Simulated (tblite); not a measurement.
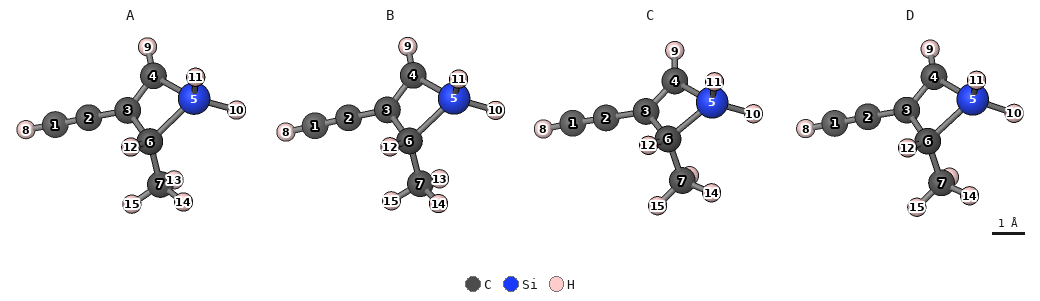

4 geometries from one relaxation of C6H8Si, in shuffled order. A ball-and-stick model, seen at a tilt.

Computed with GFN2-xTB geometry optimisation, gas phase in tblite. 

Order the frames from highest to lowest energy.

Answer. C, D, A, B. They are steps 0, 13, 32, 62, at +0.767 eV, +0.059 eV, +0.017 eV relative to the last. The largest move after the best rigid fit is that of H14, 0.56 Å. By element the largest moves are H 0.56 Å, C 0.18 Å, Si 0.14 Å. Some distances before and after: Si5–C6 1.804 → 1.938 Å, C4–Si5 1.799 → 1.882 Å, C3–C6 1.474 → 1.518 Å, C2–C3 1.445 → 1.401 Å. Bond angles that change, for instance: C4–C3–C6 96.6° → 105.1°, Si5–C6–C7 111.3° → 118.8°, Si5–C4–H9 131.5° → 138.9°. Among other motions, torsion angles change about C6–C7 by about 25°. The energy falls by 0.767 eV in 62 geometry steps.

The GFN2-xTB geometry optimisation behind this (15 atoms in its input) needed 0.61 s on one thread of Arm Neoverse N1, with a peak memory of 0.18 GiB. The host was shared with other jobs.
